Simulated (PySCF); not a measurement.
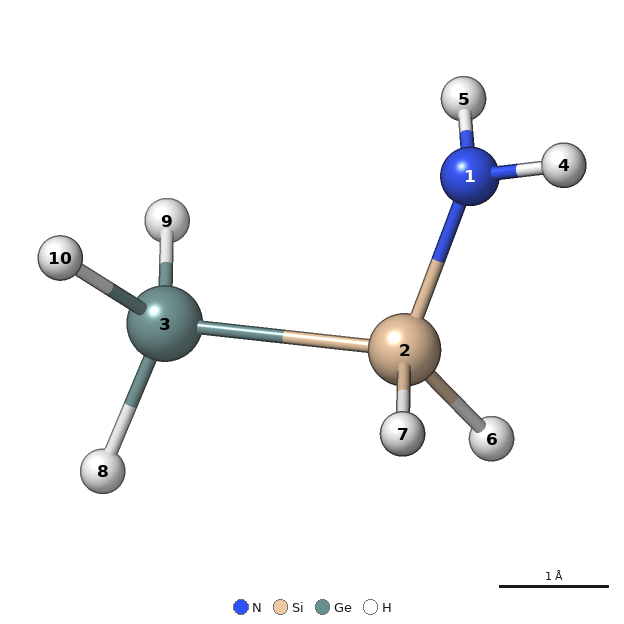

The view is orthographic, and the bar gives the scale. The computed structure is the end point of a PBE0-D3(BJ)/def2-SVP optimisation. No frequency run is at hand to confirm it as a minimum.

Write Cartesian coordinates in Å in the frame of the picture: x to the right, y up, z towards the viewer, origin at the mean of the atomic positions.

```xyz
10
GeH7NSi
N    1.29   1.08   0.65
Si   0.69  -0.52   0.30
Ge  -1.51  -0.27  -0.58
H    2.15   1.18   1.17
H    1.23   1.79  -0.07
H    1.49  -1.33  -0.68
H    0.67  -1.29   1.58
H   -2.08  -1.63  -1.04
H   -1.49   0.67  -1.80
H   -2.47   0.33   0.47
```

Time and hardware: the PBE0-D3(BJ)/def2-SVP geometry optimisation behind this (10 atoms in its input) took 22 s of wall time on one thread of Arm Neoverse V1, with a peak memory of 0.47 GiB. The host was shared with other jobs.
